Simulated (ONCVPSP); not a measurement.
# Potentials for Be that differ in a few settings

One potential is built and tested. Then a few of its settings are changed, to learn what that costs or gains.

The numbers are computed with ONCVPSP 4.0.1 (PBE, scalar-relativistic, spin-unpolarised reference atom).

2 further runs of the same task are left out: 2 set aside as unsound or not needed.

### Step 1. The design

Typed settings, in words:

```
element                 : beryllium (Be, Z = 4)
type                    : optimised norm-conserving Vanderbilt (ONCV)
frozen core             : none
valence charge          : 4
reference configuration : 1s2 2s1 (charge +1)
partial waves           : 1s+2s: rc 0.90 bohr, ncon 4, nbas 9, qcut 13.1 1/bohr, 2 projectors; p scattering state at 0.36 Ha: rc 0.85 bohr, ncon 5, nbas 9, qcut 11 1/bohr, 2 projectors, debl 3.3 Ha; d scattering state at 0.04 Ha: rc 0.80 bohr, ncon 5, nbas 8, qcut 12.8 1/bohr, 2 projectors, debl 2.2 Ha
local potential         : polynomial inside 0.50 bohr (lpopt 5, dvloc0 0 Ha)
core correction         : not asked for
```

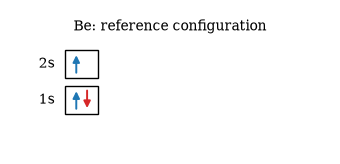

The outer shells as boxes. The arrows follow Hund's rule for the drawing; the calculation itself is spin-unpolarised.

### Step 2. Generation of the first potential

File Be.dat:

```
# ATOM AND REFERENCE CONFIGURATION
# atsym  z   nc   nv     iexc    psfile
  Be 4.00    0    2        4      upf
#
#   n    l    f
    1    0    2.00
    2    0    1.00
#
# PSEUDOPOTENTIAL AND OPTIMIZATION
# lmax
    2
#
#   l,   rc,      ep,       ncon, nbas, qcut
    0    0.90    0.00    4    9   13.10
    1    0.85    0.36    5    9   11.00
    2    0.80    0.04    5    8   12.80
#
# LOCAL POTENTIAL
# lloc, lpopt,  rc(5),   dvloc0
    4    5    0.50    0.00
#
# VANDERBILT-KLEINMAN-BYLANDER PROJECTORs
# l, nproj, debl
    0    2    1.70
    1    2    3.30
    2    2    2.20
#
# MODEL CORE CHARGE
# icmod, fcfact, rcfact
    0    0.00    0.00
#
# LOG DERIVATIVE ANALYSIS
# epsh1, epsh2, depsh
   -6.00    5.00    0.04
#
# OUTPUT GRID
# rlmax, drl
    6.00    0.01
#
# TEST CONFIGURATIONS
# ncnf
    4
# nvcnf
#   n    l    f
    2
    1    0    2.00
    2    0    2.00
#
    2
    1    0    2.00
    2    0    0.00
#
    2
    1    0    2.00
    2    0    1.50
#
    3
    1    0    2.00
    2    0    0.00
    2    1    2.00
#
```

The run is started by

```
$ oncvpsp.x < Be.dat > Be.out
```

Output in Be.out (without the consistency checks and plot data):

```text
ONCVPSP  (Optimized Norm-Conservinng Vanderbilt PSeudopotential)
scalar-relativistic version 4.0.1

#   n    l    f        energy (Ha)
    1    0    2.00    -4.3286421E+00
    2    0    1.00    -5.0348368E-01

Reference configufation results
  iterations    24
  all-electron total energy (Ha)   -1.42818952D+01

Begin loop to  construct optimized pseudo wave functions
and semi-local pseudopoentials for all angular momenta

Calculating optimized projector #   1

 for l=   0

    Fraction of norm inside rc  0.949077
    Optimizing pswf for qcut=  13.12 a_B^-1,  ecut=  86.04 Ha
    Residual kinetic energy error=  9.71D-06 Ha

    Energy error per electron        Cutoff
         Ha          eV             Ha
         0.01000     0.27211       53.31
         0.00100     0.02721       66.32
         0.00010     0.00272       76.15
         0.00001     0.00027       87.47

Calculating optimized projector #   2

 for l=   0

    Fraction of norm inside rc  0.035969
    Optimizing pswf for qcut=  13.12 a_B^-1,  ecut=  86.04 Ha
    Residual kinetic energy error=  4.95D-06 Ha

    Energy error per electron        Cutoff
         Ha          eV             Ha
         0.01000     0.27211       38.50
         0.00100     0.02721       57.11
         0.00010     0.00272       71.78
         0.00001     0.00027       82.56

   Wellstate for l =  1  n =  3
     eigenvalue =   0.3600
     asymptotic potential =   0.8600
     half-point radius =  4.1527

   Wellstate for l =  1  n =  4
     eigenvalue =   3.6600
     asymptotic potential =   4.1600
     half-point radius =  2.3554

Calculating optimized projector #   1

 for l=   1

    Fraction of norm inside rc  0.051190
    Optimizing pswf for qcut=  11.00 a_B^-1,  ecut=  60.46 Ha
    Residual kinetic energy error=  1.77D-05 Ha

    Energy error per electron        Cutoff
         Ha          eV             Ha
         0.01000     0.27211       12.81
         0.00100     0.02721       29.65
         0.00010     0.00272       48.65
         0.00001     0.00027       65.77

Calculating optimized projector #   2

 for l=   1

    Fraction of norm inside rc  0.068607
    Optimizing pswf for qcut=  11.00 a_B^-1,  ecut=  60.46 Ha
    Residual kinetic energy error=  8.80D-05 Ha

    Energy error per electron        Cutoff
         Ha          eV             Ha
         0.01000     0.27211       23.27
         0.00100     0.02721       42.15
         0.00010     0.00272       59.51
         0.00001     0.00027      107.42

   Wellstate for l =  2  n =  3
     eigenvalue =   0.0400
     asymptotic potential =   0.5400
     half-point radius =  6.5719

   Wellstate for l =  2  n =  4
     eigenvalue =   2.2400
     asymptotic potential =   2.7400
     half-point radius =  2.7267

Calculating optimized projector #   1

 for l=   2

    Fraction of norm inside rc  0.000413
    Optimizing pswf for qcut=  12.82 a_B^-1,  ecut=  82.19 Ha
    Residual kinetic energy error=  1.42D-08 Ha

    Energy error per electron        Cutoff
         Ha          eV             Ha
         0.01000     0.27211        1.77
         0.00100     0.02721        3.85
         0.00010     0.00272        9.82
         0.00001     0.00027       20.40

Calculating optimized projector #   2

 for l=   2

    Fraction of norm inside rc  0.010726
    Optimizing pswf for qcut=  12.82 a_B^-1,  ecut=  82.19 Ha
    Residual kinetic energy error=  4.29D-07 Ha

    Energy error per electron        Cutoff
         Ha          eV             Ha
         0.01000     0.27211        7.75
         0.00100     0.02721       16.45
         0.00010     0.00272       30.46
         0.00001     0.00027       60.36

Construct Vanderbilt / Kleinmman-Bylander projectors

B matrix Hermiticity error, ll=   0
   1   2    1.8038E-04

  Orthonormal projector coefficients -7.1641E+00 -2.4595E+00

B matrix Hermiticity error, ll=   1
   1   2    5.1628E-05

  Orthonormal projector coefficients -5.9681E+00 -1.1756E+00

B matrix Hermiticity error, ll=   2
   1   2    8.8265E-07

  Orthonormal projector coefficients -3.4597E+01 -3.5153E-01

Pseudoatom total energy  -13.962043

Diagnostic tests using Vanderbilt-Kleinman-Bylander pseudopotentials
  1 or more projectors used as specified by nproj input data

   l    rcore       rmatch      e in        delta e   norm test  slope test

   0   0.9004558   0.9277956  -4.3286421   0.0000025   1.0001161   1.0001000
   0   0.9004558   0.9277956  -0.5034837   0.0000049   1.0000291   1.0000258

   1   0.8532584   0.8791652   0.3600000  -0.0000080   1.0000933   1.0000933
   1   0.8532584   0.8791652   3.6600000  -0.0000197   1.0001977   1.0001977

   2   0.8037126   0.8281151   0.0400000  -0.0084508   1.0007050   1.0007050
   2   0.8037126   0.8281151   2.2400000  -0.0119060   1.0011104   1.0011104

 Testing for bound ghosts
   n   l    E NL Schr. Eq   E Basis Diag.   E Cutoff

   1   0       -4.328640       -4.328579    431.09
   2   0       -0.503479       -0.082092    431.09

   2   1       -0.359260        0.071189    539.54

   3   2       -0.086801        1.639267    526.73

 Testing for highly-localized positive-energy ghosts
       l    <radius>/rc     E Basis Diag.   E Cutoff

Test configuration 0

   n   l     f        eae           eps        diff
   1   0  2.0000   -4.32864212   -4.32863962    2.50D-06
   2   0  1.0000   -0.50348368   -0.50347878    4.90D-06

    Total energies and differences
      AE_ref= -1.42818952D+01  AE_tst= -1.42818952D+01  dif=  0.00D+00
      PS_ref= -1.39620430D+01  PS_tst= -1.39620430D+01  dif=  2.49D-14
      PSP excitation error= -2.49D-14

Test configuration 1

   n   l     f        eae           eps        diff
   1   0  2.0000   -3.90325919   -3.90519833   -1.94D-03
   2   0  2.0000   -0.20615309   -0.20617434   -2.13D-05

    Total energies and differences
      AE_ref= -1.42818952D+01  AE_tst= -1.46328711D+01  dif= -3.51D-01
      PS_ref= -1.39620430D+01  PS_tst= -1.43130380D+01  dif= -3.51D-01
      PSP excitation error=  1.91D-05

Test configuration 2

   n   l     f        eae           eps        diff
   1   0  2.0000   -4.86129754   -4.85751052    3.79D-03

    Total energies and differences
      AE_ref= -1.42818952D+01  AE_tst= -1.36223199D+01  dif=  6.60D-01
      PS_ref= -1.39620430D+01  PS_tst= -1.33025428D+01  dif=  6.60D-01
      PSP excitation error=  7.52D-05

Test configuration 3

   n   l     f        eae           eps        diff
   1   0  2.0000   -4.10095771   -4.10214780   -1.19D-03
   2   0  1.5000   -0.34904321   -0.34906414   -2.09D-05

    Total energies and differences
      AE_ref= -1.42818952D+01  AE_tst= -1.44946650D+01  dif= -2.13D-01
      PS_ref= -1.39620430D+01  PS_tst= -1.41748195D+01  dif= -2.13D-01
      PSP excitation error=  6.71D-06

Test configuration 4

   n   l     f        eae           eps        diff
   1   0  2.0000   -4.00010063   -3.99567855    4.42D-03
   2   1  2.0000   -0.10800269   -0.10799785    4.84D-06

    Total energies and differences
      AE_ref= -1.42818952D+01  AE_tst= -1.43663902D+01  dif= -8.45D-02
      PS_ref= -1.39620430D+01  PS_tst= -1.40465884D+01  dif= -8.45D-02
      PSP excitation error=  5.04D-05
```

It took 3 s on 1 thread, shared host.

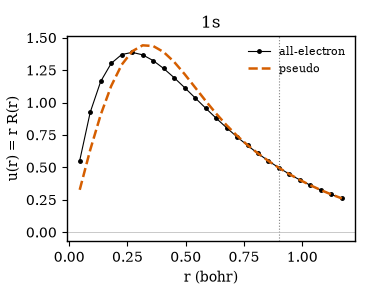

All-electron and pseudo partial waves (1s), with the matching radii dotted. The curves join 26 sampled radii.

### Step 3. Transferability, from the output's test configurations

The tests as a table, with energies relative to 1s2 2s1.

```csv
valence configuration,charge,ΔE all-electron (eV),error AE − PS (meV)
1s2 2s2,0,-9.551,+0.5
1s2 2s0,+2,17.948,+2.0
1s2 2s1.5,+0.5,-5.790,+0.2
1s2 2s0 2p2,0,-2.299,+1.4
```

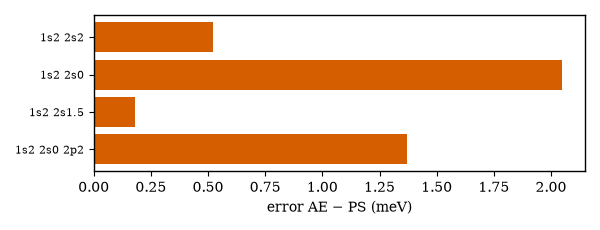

Error of the potential in each test configuration.

### Step 4. Scattering by logarithmic derivatives

Taken from the files of the generation run. The phase is arctan(r·R′/R) of the radial function R, unwrapped, with energies in Ha. A pole is an energy at which the radial function vanishes at the test radius. The pseudo phase is shifted by a multiple of π to meet the all-electron one at the reference energy. Levels narrower than the energy grid can be missing from the poles. The last column is the largest difference on the grid between −0.5 and +0.5 Ha.

```tsv
channel	radius (bohr)	reference (Ha)	poles AE	poles PS	window around the reference with phases within 0.05 rad (Ha)	largest difference near zero (rad)
s	0.91	-0.50	-3.67	-3.67	the whole range	0.000
p	0.86	0.36	none	none	the whole range	0.000
d	0.81	0.04	none	none	the whole range	0.001
```

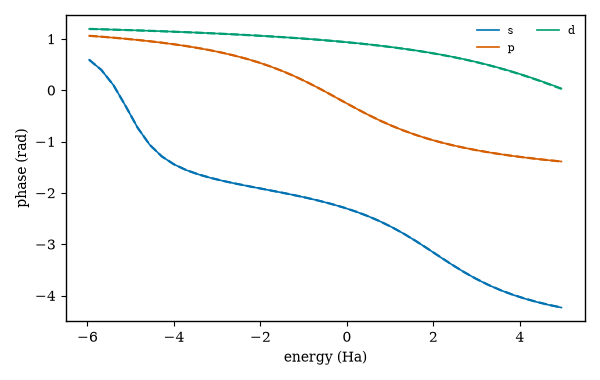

Phases by channel: all-electron solid, pseudo dashed.

### Step 5. Plane-wave cutoff and ghosts

Read off the output, the cutoffs (Ha) at which the residual kinetic energy of the hardest occupied pseudo-wave falls to 1 and 0.1 mHa per electron: 66 Ha and 76 Ha.

The program's own ghost test: no bound ghost flagged; no localised positive-energy state flagged.

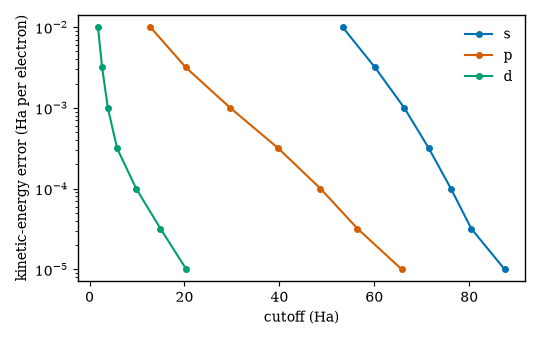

Convergence profile of the first projector's wave in each channel.

### Step 6. Variant: functional LDA (Perdew-Zunger); local potential polynomial inside 0.60 bohr …

In full, the change is: functional LDA (Perdew-Zunger); local potential polynomial inside 0.60 bohr (lpopt 4, dvloc0 6 Ha).

Edit Be.dat of step 2 so:

```diff
@@ -2,3 +2,3 @@
 # atsym  z   nc   nv     iexc    psfile
-  Be 4.00    0    2        4      upf
+  Be 4.00    0    2        3      upf
 #
@@ -19,3 +19,3 @@
 # lloc, lpopt,  rc(5),   dvloc0
-    4    5    0.50    0.00
+    4    4    0.60    6.00
 #
```

The run is started by

```
$ oncvpsp.x < Be.dat > Be.out
```

What the program wrote to Be.out (without the consistency checks and plot data):

```text
ONCVPSP  (Optimized Norm-Conservinng Vanderbilt PSeudopotential)
scalar-relativistic version 4.0.1

#   n    l    f        energy (Ha)
    1    0    2.00    -4.2780916E+00
    2    0    1.00    -5.0153526E-01

Reference configufation results
  iterations    24
  all-electron total energy (Ha)   -1.40991827D+01

Begin loop to  construct optimized pseudo wave functions
and semi-local pseudopoentials for all angular momenta

Calculating optimized projector #   1

 for l=   0

    Fraction of norm inside rc  0.947123
    Optimizing pswf for qcut=  13.12 a_B^-1,  ecut=  86.04 Ha
    Residual kinetic energy error=  1.05D-05 Ha

    Energy error per electron        Cutoff
         Ha          eV             Ha
         0.01000     0.27211       53.10
         0.00100     0.02721       66.27
         0.00010     0.00272       76.24
         0.00001     0.00027       88.38

Calculating optimized projector #   2

 for l=   0

    Fraction of norm inside rc  0.036045
    Optimizing pswf for qcut=  13.12 a_B^-1,  ecut=  86.04 Ha
    Residual kinetic energy error=  4.60D-06 Ha

    Energy error per electron        Cutoff
         Ha          eV             Ha
         0.01000     0.27211       38.20
         0.00100     0.02721       56.15
         0.00010     0.00272       70.69
         0.00001     0.00027       81.90

   Wellstate for l =  1  n =  3
     eigenvalue =   0.3600
     asymptotic potential =   0.8600
     half-point radius =  4.1285

   Wellstate for l =  1  n =  4
     eigenvalue =   3.6600
     asymptotic potential =   4.1600
     half-point radius =  2.3538

Calculating optimized projector #   1

 for l=   1

    Fraction of norm inside rc  0.052630
    Optimizing pswf for qcut=  11.00 a_B^-1,  ecut=  60.46 Ha
    Residual kinetic energy error=  1.64D-05 Ha

    Energy error per electron        Cutoff
         Ha          eV             Ha
         0.01000     0.27211       12.93
         0.00100     0.02721       29.43
         0.00010     0.00272       46.99
         0.00001     0.00027       66.63

Calculating optimized projector #   2

 for l=   1

    Fraction of norm inside rc  0.070283
    Optimizing pswf for qcut=  11.00 a_B^-1,  ecut=  60.46 Ha
    Residual kinetic energy error=  7.77D-05 Ha

    Energy error per electron        Cutoff
         Ha          eV             Ha
         0.01000     0.27211       23.25
         0.00100     0.02721       41.82
         0.00010     0.00272       58.64
         0.00001     0.00027      105.56

   Wellstate for l =  2  n =  3
     eigenvalue =   0.0400
     asymptotic potential =   0.5400
     half-point radius =  6.5593

   Wellstate for l =  2  n =  4
     eigenvalue =   2.2400
     asymptotic potential =   2.7400
     half-point radius =  2.7183

Calculating optimized projector #   1

 for l=   2

    Fraction of norm inside rc  0.000422
    Optimizing pswf for qcut=  12.82 a_B^-1,  ecut=  82.19 Ha
    Residual kinetic energy error=  1.38D-08 Ha

    Energy error per electron        Cutoff
         Ha          eV             Ha
         0.01000     0.27211        1.74
         0.00100     0.02721        4.01
         0.00010     0.00272        9.41
         0.00001     0.00027       20.82

Calculating optimized projector #   2

 for l=   2

    Fraction of norm inside rc  0.011018
    Optimizing pswf for qcut=  12.82 a_B^-1,  ecut=  82.19 Ha
    Residual kinetic energy error=  5.57D-07 Ha

    Energy error per electron        Cutoff
         Ha          eV             Ha
         0.01000     0.27211        7.82
         0.00100     0.02721       16.25
         0.00010     0.00272       31.75
         0.00001     0.00027       53.83

Construct Vanderbilt / Kleinmman-Bylander projectors

B matrix Hermiticity error, ll=   0
   1   2    1.7686E-04

  Orthonormal projector coefficients -1.5239E+01 -3.9575E+00

B matrix Hermiticity error, ll=   1
   1   2    5.2984E-05

  Orthonormal projector coefficients -8.4014E+00 -2.1187E+00

B matrix Hermiticity error, ll=   2
   1   2    9.0645E-07

  Orthonormal projector coefficients -1.6799E+01 -2.6810E+00

Pseudoatom total energy  -13.802756

Diagnostic tests using Vanderbilt-Kleinman-Bylander pseudopotentials
  1 or more projectors used as specified by nproj input data

   l    rcore       rmatch      e in        delta e   norm test  slope test

   0   0.9004558   0.9277956  -4.2780916   0.0000028   1.0001159   1.0000993
   0   0.9004558   0.9277956  -0.5015353   0.0000049   1.0000293   1.0000257

   1   0.8532584   0.8791652   0.3600000   0.0000029   1.0000929   1.0000929
   1   0.8532584   0.8791652   3.6600000   0.0000089   1.0001887   1.0001887

   2   0.8037126   0.8281151   0.0400000  -0.0002598   1.0000913   1.0000913
   2   0.8037126   0.8281151   2.2400000  -0.0002701   1.0001256   1.0001256

 Testing for bound ghosts
   n   l    E NL Schr. Eq   E Basis Diag.   E Cutoff

   1   0       -4.278089       -4.278015    431.06
   2   0       -0.501530       -0.078460    431.06

   2   1       -0.361010        0.063906    539.55

   3   2       -0.085285        1.634810    526.73

 Testing for highly-localized positive-energy ghosts
       l    <radius>/rc     E Basis Diag.   E Cutoff

Test configuration 0

   n   l     f        eae           eps        diff
   1   0  2.0000   -4.27809161   -4.27808877    2.84D-06
   2   0  1.0000   -0.50153526   -0.50153033    4.93D-06

    Total energies and differences
      AE_ref= -1.40991827D+01  AE_tst= -1.40991827D+01  dif=  0.00D+00
      PS_ref= -1.38027563D+01  PS_tst= -1.38027563D+01  dif= -7.11D-15
      PSP excitation error=  7.11D-15

Test configuration 1

   n   l     f        eae           eps        diff
   1   0  2.0000   -3.85624477   -3.85808811   -1.84D-03
   2   0  2.0000   -0.20603218   -0.20605239   -2.02D-05

    Total energies and differences
      AE_ref= -1.40991827D+01  AE_tst= -1.44490277D+01  dif= -3.50D-01
      PS_ref= -1.38027563D+01  PS_tst= -1.41526195D+01  dif= -3.50D-01
      PSP excitation error=  1.82D-05

Test configuration 2

   n   l     f        eae           eps        diff
   1   0  2.0000   -4.80660650   -4.80303159    3.57D-03

    Total energies and differences
      AE_ref= -1.40991827D+01  AE_tst= -1.34458317D+01  dif=  6.53D-01
      PS_ref= -1.38027563D+01  PS_tst= -1.31494754D+01  dif=  6.53D-01
      PSP excitation error=  7.02D-05

Test configuration 3

   n   l     f        eae           eps        diff
   1   0  2.0000   -4.05219438   -4.05332381   -1.13D-03
   2   0  1.5000   -0.34786113   -0.34788089   -1.98D-05

    Total energies and differences
      AE_ref= -1.40991827D+01  AE_tst= -1.43111586D+01  dif= -2.12D-01
      PS_ref= -1.38027563D+01  PS_tst= -1.40147385D+01  dif= -2.12D-01
      PSP excitation error=  6.37D-06

Test configuration 4

   n   l     f        eae           eps        diff
   1   0  2.0000   -3.94440857   -3.93998766    4.42D-03
   2   1  2.0000   -0.10982833   -0.10982832    9.54D-09

    Total energies and differences
      AE_ref= -1.40991827D+01  AE_tst= -1.41891605D+01  dif= -9.00D-02
      PS_ref= -1.38027563D+01  PS_tst= -1.38928263D+01  dif= -9.01D-02
      PSP excitation error=  9.23D-05
```

It took 2.8 s on 1 thread, shared host.

The tests as a table, with energies relative to 1s2 2s1.

| valence configuration | charge | ΔE all-electron (eV) | error AE − PS (meV) |
| --- | --- | --- | --- |
| 1s2 2s2 | 0 | -9.520 | +0.5 |
| 1s2 2s0 | +2 | 17.779 | +1.9 |
| 1s2 2s1.5 | +0.5 | -5.768 | +0.2 |
| 1s2 2s0 2p2 | 0 | -2.448 | +2.5 |

With this change the loose cutoff stays at 66 Ha, the largest error in the tests that it solved is +2.5 meV (1s2 2s0 2p2) and there is no bound ghost.

[end of part 1 of 2]
